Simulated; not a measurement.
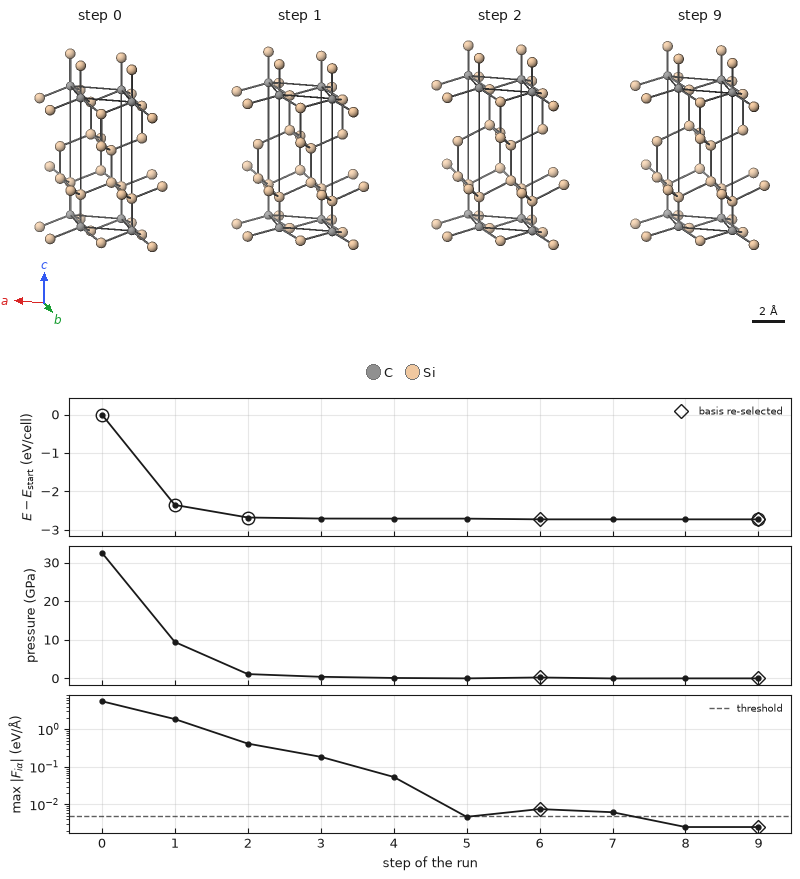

Frames of a relaxation of solid Si₅C (a generated structure, set up in P3m1), marked on the history of the run. A ball-and-stick model of the cell of the calculation, seen from a free direction.

Level of theory: DFT, PBE, plane waves, PAW. Set-up: plane-wave cutoff 420 eV; k-point mesh 12 × 12 × 4; occupations fermi dirac; smearing width 0.02 eV; no spin polarisation; cell and atoms relaxed; force threshold 0.005 eV/Å.

What happens along the run?

Answer. Over 7 accepted moves (9 points after the start) the energy falls by 2.726 eV per cell of the calculation. The largest force component goes from 5.6 to 0.0025 eV/Å. Pressure: 32.58 GPa at the start and 0.00 GPa at the end. At 2 points the geometry stayed and the basis and grid were re-selected for the new cell (energy shift of 18.6 meV per cell of the calculation at most each time). The atom that moves furthest relative to the cell is a Si atom (0.29 Å along −c). Largest moves by element: Si 0.29 Å, C 0.04 Å. The volume changes by +18.6 %, with a = b 3.435 → 3.612 Å (+5.2 %), c 8.413 → 9.022 Å (+7.2 %). Near-neighbour distances that change, for instance: Si–Si 2.103 → 2.355 Å, C–Si 2.103 → 1.921 Å, Si–Si 2.103 → 2.284 Å, C–Si 2.103 → 2.158 Å. Bond angles that change, for instance: Si–Si–Si 109.5° → 104.5°, Si–Si–Si 109.5° → 114.1°, C–Si–Si 109.5° → 114.1°. The space group stays P3m1 (No. 156). The run took 24 s on 4 threads of Arm Neoverse V1 (shared host), peak memory 0.43 GiB. Energy changes below include the shifts from bases selected anew. From step 0 to 1: a Si atom moves most (0.20 Å), volume +10.2 %, energy −2.351 eV per cell of the calculation. From step 1 to 2: a Si atom moves most (0.10 Å), volume +5.3 %, energy −0.327 eV per cell of the calculation. From step 2 to 9: a Si atom moves most (0.03 Å), volume +2.2 %, energy −48.2 meV per cell of the calculation.
